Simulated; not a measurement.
**Geometry relaxation of Li (part 2 of 3)**

The same run, continued: Li (defect cell, 17 atoms in the cell); DFT PBE, scalar-relativistic, plane waves, PAW, no spin polarisation; cutoff 420 eV, 3×3×3 k-mesh, Gaussian smearing of 0.1 eV. It belongs to a series of runs on one base structure; here: end point B relaxed.

Geometry of the input (Å; fractional positions):
```
6.9800  0.0000  0.0000
0.0000  6.9800  0.0000
0.0000  0.0000  6.9800
Li 0.0000  0.0000  0.0000
Li 0.5000  0.0000  0.0000
Li 0.0000  0.5000  0.0000
Li 0.0000  0.0000  0.5000
Li 0.2500  0.2500  0.2500
Li 0.5000  0.5000  0.0000
Li 0.5000  0.0000  0.5000
Li 0.7500  0.2500  0.2500
Li 0.0000  0.5000  0.5000
Li 0.2500  0.7500  0.2500
Li 0.2500  0.2500  0.7500
Li 0.5000  0.5000  0.5000
Li 0.7500  0.7500  0.2500
Li 0.7500  0.2500  0.7500
Li 0.2500  0.7500  0.7500
Li 0.7500  0.7500  0.7500
Li 0.3796  0.0001  0.2496
```

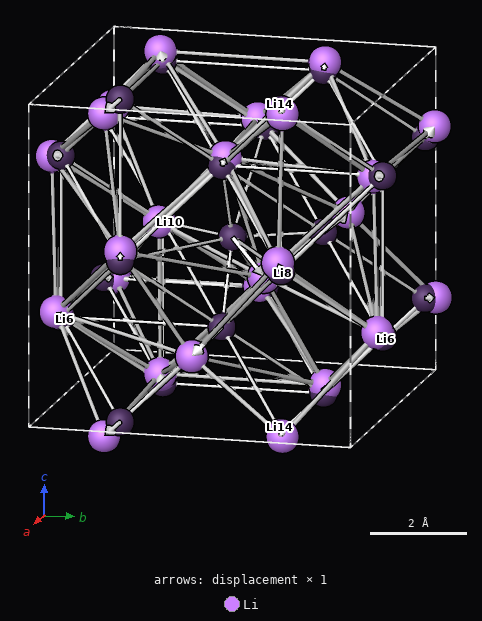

Start (faint) and end (solid) with the displacements as white arrows, at true length (ball-and-stick view of the cell of the calculation (origin shifted), seen slightly off an axis). After 17 geometry steps the energy has fallen by 1.737 eV per cell of the calculation. The largest force component goes from 1.6 to 0.02 eV/Å. The largest move is that of Li17, 1.07 Å. The cell doesn't change. Distances before and after: Li2–Li5 3.022 → 4.835 Å, Li11–Li17 4.003 → 2.913 Å, Li6–Li17 3.990 → 2.926 Å, Li7–Li17 1.939 → 2.846 Å. New near contacts form: Li11–Li17 (4.00 → 2.91 Å), Li6–Li17 (3.99 → 2.93 Å). (Atoms are counted from 1 in the order of the input.)

```
Free energy (F): -3479.074483 eV
[...]
Harris-Foulkes:  -3479.074483 eV  (|F-HF|=1.08e-9)
Internal energy: -3479.045945 eV  (E = F + TS)
E sigma→0 (E₀):  -3479.060214 eV
Entropy (-TS):   -0.028537 eV (-1.679 meV/atom)
Fermi energy:    1.000318 eV
--- Per-component energies (eV) ---
  E_band       = -1552.323946
  E_kinetic    = 361.513239
  E_local      = -2254.608099  (includes V_loc(G=0)·N_el)
  E_nonlocal   = -564.989899
  E_hartree    = 670.793617
  E_xc         = -171.634884
  E_vxc        = -220.959988  (∫ρ·V_xc dr)
  E_paw        = -357.253040  (= ΣΔE_a)
  E_vpaw       = -214.866611  (= ΣTr[D̂ρ^β])
  E_aug_tail   = 0.000192  (compensation charges beyond the density's cutoff)
  E_ewald      = -1162.867071
  E_smearing   = -0.028537  (= −TS)
  E_closure    = -0.000000  (closes the sum)
  Σ components = -3479.074483   (vs F -3479.074483, Δ=0.00e0)
--- Forces (eV/Å), atoms counted from 1 ---
  atom   1  Li    -0.00197586    -0.00015070    -0.00082374
  atom   2  Li     0.00743718    -0.00713315    -0.01951637
  atom   3  Li     0.00310112     0.00154355    -0.00358133
  atom   4  Li     0.00441281     0.00255405    -0.01330101
  atom   5  Li    -0.00917890     0.01321596     0.00778401
  atom   6  Li    -0.00790013     0.00265516     0.00093685
  atom   7  Li    -0.00303972     0.00609739    -0.01156914
  atom   8  Li     0.00182884     0.00000005    -0.00444863
  atom   9  Li     0.00675082    -0.00355493     0.00025842
  atom  10  Li    -0.00411414    -0.01064213     0.00722415
  atom  11  Li     0.00515733    -0.00586994     0.01269195
  atom  12  Li     0.00651628     0.00008149    -0.00198387
  atom  13  Li    -0.00167194    -0.00028120    -0.00063155
  atom  14  Li    -0.00256467    -0.00042494     0.01080810
  atom  15  Li    -0.00194114    -0.00008930     0.01168103
  atom  16  Li    -0.00270986    -0.00092590     0.00502461
  atom  17  Li    -0.00011005     0.00292652    -0.00055473
  max |Σ_I F_I| component: 2.02e-6 eV/Å
--- Relaxed structure (18 steps of the walk, 18 accepted, 0 SCFs on fresh bases) ---
  F+E_penalty+E_count = -3479.07448274 eV   max|allowed force component| = 1.952e-2 eV/Å
  atoms:
    - { symbol: Li, position: [0.0038986891062398727, -0.014412617517119983, 0.006239572367511988] }
    - { symbol: Li, position: [0.6184689605506086, -0.06241236522963347, -0.06636600364568954] }
    - { symbol: Li, position: [-0.027307527949647283, 0.525116888538433, -0.0025989312586339533] }
    - { symbol: Li, position: [0.006784861201877382, -0.01957781242164324, 0.5264018126212981] }
    - { symbol: Li, position: [0.1467642887736623, 0.3001842503096295, 0.288298553964134] }
    - { symbol: Li, position: [0.5085329584563886, 0.48539250744728224, 0.015466888446218642] }
    - { symbol: Li, position: [0.4786242297553756, 0.005299211091587789, 0.5212696017106546] }
    - { symbol: Li, position: [0.7528160868966776, 0.24123765853867102, 0.2745083823624547] }
    - { symbol: Li, position: [0.022372836964363967, 0.5351283771593831, 0.5406006289337673] }
    - { symbol: Li, position: [0.2608480927052389, 0.7398208104486291, 0.25218428974713436] }
    - { symbol: Li, position: [0.24437118925289922, 0.25313391732492024, 0.7747043078639697] }
    - { symbol: Li, position: [0.4692503943007111, 0.4627990745385699, 0.4881624201379302] }
    - { symbol: Li, position: [0.7407857235010732, 0.747386852045894, 0.27585076024676614] }
    - { symbol: Li, position: [0.7634888543837093, 0.2581651771016769, 0.739272324142823] }
    - { symbol: Li, position: [0.2762010427300531, 0.749072945914271, 0.7850240535667514] }
    - { symbol: Li, position: [0.7230982669322877, 0.6924685091597176, 0.6956580363002488] }
    - { symbol: Li, position: [0.39055449243848056, 0.10127153554973149, 0.13492280249266062] }
```

## Trajectory as extended XYZ (Å, eV, eV/Å), 18 frames, from step=1 to step=18
```
17
Lattice="6.9800 0.0000 0.0000 0.0000 6.9800 0.0000 0.0000 0.0000 6.9800" Properties=species:S:1:pos:R:3:forces:R:3 step=1 energy=-3477.33772
Li    0.0000    0.0000    0.0000    0.0687   0.0000   0.0282
Li    3.4900    0.0000    0.0000    0.8595  -0.0005  -1.5798
Li    0.0000    3.4900    0.0000    0.0196   0.0000  -0.0352
Li    0.0000    0.0000    3.4900    0.0693   0.0000  -0.0290
Li    1.7450    1.7450    1.7450   -0.8557   1.4676   0.0026
Li    3.4900    3.4900    0.0000   -0.0382  -0.0001   0.0934
Li    3.4900    0.0000    3.4900    0.8501  -0.0005   1.5650
Li    5.2350    1.7450    1.7450   -0.0603  -0.0190  -0.0001
Li    0.0000    3.4900    3.4900    0.0190   0.0000   0.0356
Li    1.7450    5.2350    1.7450   -0.8539  -1.4650   0.0026
Li    1.7450    1.7450    5.2350    0.0399  -0.0943   0.0005
Li    3.4900    3.4900    3.4900   -0.0381  -0.0001  -0.0937
Li    5.2350    5.2350    1.7450   -0.0604   0.0192  -0.0001
Li    5.2350    1.7450    5.2350   -0.0206   0.0310   0.0002
Li    1.7450    5.2350    5.2350    0.0399   0.0944   0.0005
Li    5.2350    5.2350    5.2350   -0.0205  -0.0311   0.0002
Li    2.6493    0.0005    1.7422   -0.0183  -0.0015   0.0090
17
Lattice="6.9800 0.0000 0.0000 0.0000 6.9800 0.0000 0.0000 0.0000 6.9800" Properties=species:S:1:pos:R:3:forces:R:3 step=2 energy=-3478.27134
Li    0.0611    0.0000    0.0177   -0.0669   0.0000  -0.0193
Li    3.6129    0.0000   -0.1212    0.5143  -0.0004  -0.9084
Li   -0.0140    3.4900   -0.0542   -0.0081   0.0000  -0.0242
Li    0.0618    0.0000    3.4716   -0.0668   0.0000   0.0195
Li    1.6147    1.8716    1.7449   -0.4817   0.8045   0.0021
Li    3.4365    3.4899    0.0675    0.0025   0.0000  -0.0305
Li    3.6136    0.0000    3.6111    0.5039  -0.0004   0.8935
Li    5.1805    1.7346    1.7449    0.0699   0.0188   0.0000
Li   -0.0144    3.4900    3.5449   -0.0080   0.0000   0.0240
Li    1.6146    5.1084    1.7449   -0.4798  -0.8019   0.0021
Li    1.8005    1.6763    5.2354   -0.0028   0.0295   0.0000
Li    3.4364    3.4899    3.4225    0.0023   0.0000   0.0304
Li    5.1804    5.2455    1.7449    0.0699  -0.0189   0.0000
Li    5.2479    1.7919    5.2352    0.0072   0.0191   0.0001
Li    1.8005    5.3037    5.2354   -0.0027  -0.0295   0.0000
Li    5.2480    5.1880    5.2352    0.0072  -0.0191   0.0001
Li    2.6482    0.0007    1.7415   -0.0605  -0.0017   0.0106
17
Lattice="6.9800 0.0000 0.0000 0.0000 6.9800 0.0000 0.0000 0.0000 6.9800" Properties=species:S:1:pos:R:3:forces:R:3 step=3 energy=-3478.78235
Li    0.0301    0.0000    0.0068   -0.0224   0.0000  -0.0150
Li    3.7258   -0.0001   -0.2801    0.2137  -0.0002  -0.2884
Li   -0.0291    3.4900   -0.0786   -0.0629   0.0001  -0.0863
Li    0.0309    0.0000    3.4826   -0.0226   0.0000   0.0154
Li    1.5034    2.0227    1.7455   -0.1938   0.2484   0.0011
Li    3.4367    3.4899    0.0508    0.0185   0.0000  -0.0272
Li    3.7251   -0.0001    3.7689    0.2079  -0.0002   0.2807
Li    5.2129    1.7450    1.7449    0.0214   0.0119   0.0000
Li   -0.0295    3.4900    3.5692   -0.0631   0.0001   0.0865
Li    1.5036    4.9575    1.7455   -0.1928  -0.2472   0.0011
Li    1.8002    1.6926    5.2355   -0.0202   0.0284   0.0000
Li    3.4365    3.4899    3.4392    0.0188   0.0000   0.0276
Li    5.2128    5.2351    1.7449    0.0215  -0.0120   0.0000
Li    5.2629    1.8132    5.2352    0.0671   0.0894  -0.0004
Li    1.8003    5.2874    5.2355   -0.0203  -0.0285   0.0000
Li    5.2629    5.1667    5.2352    0.0671  -0.0895  -0.0004
Li    2.6438    0.0007    1.7412   -0.0377  -0.0007   0.0053
17
Lattice="6.9800 0.0000 0.0000 0.0000 6.9800 0.0000 0.0000 0.0000 6.9800" Properties=species:S:1:pos:R:3:forces:R:3 step=4 energy=-3478.91148
Li   -0.0078   -0.0002   -0.0509   -0.0082  -0.0001  -0.0032
Li    3.8929    0.0000   -0.3240    0.0372  -0.0002  -0.0315
Li   -0.0212    3.4904   -0.1740   -0.0343  -0.0001  -0.0268
Li   -0.0065   -0.0002    3.5406   -0.0083  -0.0001   0.0031
Li    1.3459    2.0675    1.7444   -0.0349   0.0311   0.0010
Li    3.4056    3.4897    0.0651   -0.0095  -0.0001   0.0081
Li    3.8871    0.0001    3.8129    0.0362  -0.0002   0.0306
Li    5.2481    1.7948    1.7460    0.0065   0.0028   0.0004
Li   -0.0181    3.4904    3.6661   -0.0323  -0.0001   0.0237
Li    1.3471    4.9128    1.7444   -0.0347  -0.0309   0.0010
Li    1.8333    1.6818    5.2367    0.0112  -0.0094   0.0007
Li    3.4035    3.4897    3.4247   -0.0096  -0.0001  -0.0085
Li    5.2479    5.1852    1.7460    0.0065  -0.0028   0.0004
Li    5.2585    1.9179    5.2327    0.0332   0.0282   0.0007
Li    1.8337    5.2982    5.2367    0.0112   0.0095   0.0007
Li    5.2579    5.0616    5.2327    0.0329  -0.0277   0.0007
Li    2.6214    0.0007    1.7421   -0.0029   0.0002  -0.0009
17
Lattice="6.9800 0.0000 0.0000 0.0000 6.9800 0.0000 0.0000 0.0000 6.9800" Properties=species:S:1:pos:R:3:forces:R:3 step=5 energy=-3478.91802
Li   -0.0140   -0.0005   -0.0683   -0.0026   0.0000  -0.0012
Li    3.9547   -0.0003   -0.3242    0.0004  -0.0002   0.0033
Li   -0.0226    3.4909   -0.2013    0.0030   0.0001  -0.0029
Li   -0.0129   -0.0005    3.5598   -0.0018   0.0000   0.0010
Li    1.2900    2.0672    1.7458    0.0009  -0.0040   0.0009
Li    3.3750    3.4889    0.0886    0.0033  -0.0001  -0.0032
Li    3.9391   -0.0003    3.8078   -0.0023  -0.0002  -0.0023
Li    5.2525    1.8130    1.7473    0.0026   0.0015   0.0000
Li   -0.0153    3.4909    3.6945    0.0032   0.0001   0.0036
Li    1.2935    4.9144    1.7457    0.0015   0.0038   0.0009
Li    1.8662    1.6573    5.2401   -0.0040   0.0038   0.0005
Li    3.3711    3.4889    3.4029    0.0032  -0.0001   0.0034
Li    5.2523    5.1666    1.7473    0.0024  -0.0015   0.0000
Li    5.2574    1.9475    5.2308   -0.0024   0.0029  -0.0005
Li    1.8669    5.3224    5.2401   -0.0040  -0.0038   0.0005
Li    5.2560    5.0317    5.2307   -0.0025  -0.0031  -0.0006
Li    2.6195    0.0024    1.7346   -0.0010   0.0008  -0.0035
17
Lattice="6.9800 0.0000 0.0000 0.0000 6.9800 0.0000 0.0000 0.0000 6.9800" Properties=species:S:1:pos:R:3:forces:R:3 step=6 energy=-3478.91813
Li   -0.0170   -0.0005   -0.0696    0.0000  -0.0001  -0.0005
Li    3.9570   -0.0006   -0.3246    0.0006  -0.0003   0.0000
Li   -0.0195    3.4911   -0.2035   -0.0006   0.0001   0.0008
Li   -0.0152   -0.0005    3.5612   -0.0006  -0.0001   0.0009
Li    1.2894    2.0666    1.7469    0.0011  -0.0011   0.0013
Li    3.3773    3.4886    0.0880   -0.0013  -0.0002  -0.0003
Li    3.9364   -0.0006    3.8059   -0.0027  -0.0003   0.0001
Li    5.2554    1.8148    1.7476    0.0002   0.0006   0.0004
Li   -0.0114    3.4911    3.6983    0.0002   0.0001  -0.0003
Li    1.2941    4.9155    1.7469    0.0019   0.0010   0.0013
Li    1.8634    1.6586    5.2415    0.0014  -0.0001   0.0007
Li    3.3731    3.4886    3.4044   -0.0017  -0.0002   0.0001
Li    5.2550    5.1648    1.7476    0.0003  -0.0007   0.0004
Li    5.2546    1.9501    5.2297    0.0004  -0.0006  -0.0006
Li    1.8642    5.3208    5.2415    0.0015   0.0001   0.0007
Li    5.2529    5.0287    5.2297    0.0002   0.0005  -0.0006
Li    2.6195    0.0034    1.7306   -0.0008   0.0011  -0.0045
17
Lattice="6.9800 0.0000 0.0000 0.0000 6.9800 0.0000 0.0000 0.0000 6.9800" Properties=species:S:1:pos:R:3:forces:R:3 step=7 energy=-3478.91821
Li   -0.0180   -0.0007   -0.0700    0.0011  -0.0001   0.0004
Li    3.9611   -0.0011   -0.3272    0.0024  -0.0005  -0.0001
Li   -0.0193    3.4915   -0.2028   -0.0009   0.0002   0.0020
Li   -0.0162   -0.0007    3.5629    0.0005  -0.0001   0.0001
Li    1.2890    2.0666    1.7491   -0.0005   0.0007   0.0020
Li    3.3774    3.4880    0.0881   -0.0010  -0.0002   0.0011
Li    3.9311   -0.0011    3.8032   -0.0025  -0.0004   0.0007
Li    5.2562    1.8159    1.7483   -0.0011  -0.0004   0.0006
Li   -0.0093    3.4915    3.7004    0.0004   0.0002  -0.0013
Li    1.2958    4.9168    1.7491    0.0007  -0.0009   0.0019
Li    1.8634    1.6588    5.2441    0.0013  -0.0014   0.0010
Li    3.3722    3.4880    3.4056   -0.0014  -0.0002  -0.0012
Li    5.2559    5.1635    1.7483   -0.0009   0.0003   0.0006
Li    5.2541    1.9507    5.2279    0.0003  -0.0016  -0.0009
Li    1.8645    5.3203    5.2441    0.0014   0.0014   0.0010
Li    5.2520    5.0275    5.2279    0.0000   0.0014  -0.0010
Li    2.6194    0.0051    1.7231    0.0001   0.0016  -0.0070
17
Lattice="6.9800 0.0000 0.0000 0.0000 6.9800 0.0000 0.0000 0.0000 6.9800" Properties=species:S:1:pos:R:3:forces:R:3 step=8 energy=-3478.91837
Li   -0.0184   -0.0009   -0.0697    0.0014  -0.0002   0.0008
Li    3.9677   -0.0019   -0.3304    0.0033  -0.0007  -0.0003
Li   -0.0196    3.4921   -0.2015   -0.0019   0.0003   0.0024
Li   -0.0166   -0.0009    3.5641    0.0005  -0.0002   0.0000
Li    1.2873    2.0671    1.7521   -0.0005   0.0009   0.0029
Li    3.3779    3.4872    0.0892   -0.0015  -0.0003   0.0011
Li    3.9252   -0.0018    3.7995   -0.0038  -0.0006   0.0012
Li    5.2565    1.8162    1.7493   -0.0011  -0.0007   0.0008
Li   -0.0071    3.4921    3.7028   -0.0001   0.0003  -0.0014
Li    1.2970    4.9178    1.7520    0.0011  -0.0011   0.0028
Li    1.8633    1.6583    5.2475    0.0020  -0.0015   0.0014
Li    3.3715    3.4872    3.4065   -0.0021  -0.0003  -0.0014
Li    5.2562    5.1628    1.7493   -0.0009   0.0005   0.0009
Li    5.2536    1.9509    5.2255    0.0009  -0.0020  -0.0013
Li    1.8646    5.3203    5.2475    0.0022   0.0016   0.0014
Li    5.2510    5.0264    5.2254    0.0005   0.0017  -0.0013
Li    2.6193    0.0075    1.7130    0.0003   0.0024  -0.0101
17
Lattice="6.9800 0.0000 0.0000 0.0000 6.9800 0.0000 0.0000 0.0000 6.9800" Properties=species:S:1:pos:R:3:forces:R:3 step=9 energy=-3478.91938
Li   -0.0174   -0.0017   -0.0673    0.0009  -0.0003   0.0014
Li    3.9893   -0.0045   -0.3403    0.0072  -0.0015  -0.0034
Li   -0.0226    3.4939   -0.1951   -0.0038   0.0006   0.0024
Li   -0.0168   -0.0017    3.5667   -0.0007  -0.0004   0.0002
Li    1.2825    2.0691    1.7629   -0.0011   0.0005   0.0057
Li    3.3790    3.4848    0.0922   -0.0013  -0.0007   0.0008
Li    3.9035   -0.0041    3.7886   -0.0083  -0.0010  -0.0003
Li    5.2556    1.8156    1.7528   -0.0002  -0.0010   0.0015
Li   -0.0020    3.4940    3.7085   -0.0012   0.0008   0.0020
Li    1.3023    4.9207    1.7626    0.0025   0.0003   0.0052
Li    1.8632    1.6569    5.2580    0.0023  -0.0007   0.0032
Li    3.3693    3.4847    3.4087   -0.0024  -0.0009  -0.0001
Li    5.2556    5.1621    1.7528    0.0002   0.0006   0.0015
Li    5.2539    1.9496    5.2176    0.0020  -0.0012  -0.0028
Li    1.8653    5.3205    5.2580    0.0025   0.0005   0.0034
Li    5.2494    5.0249    5.2174    0.0014   0.0001  -0.0030
Li    2.6190    0.0156    1.6782    0.0001   0.0042  -0.0178
```

Cost: the PBE relaxation behind this (17 atoms in its input) took 76 s of wall time on 2 threads of Intel Xeon Platinum 8259CL (Skylake/Cascade Lake), with a peak memory of 0.62 GiB. The command was `dft run input.yaml --threads 2 --pin off --max-ram 5120MiB --backend cpu --events-out ev --progress --plain --runs-dir out`. The host was shared, so the time is rough. The program was a development build.
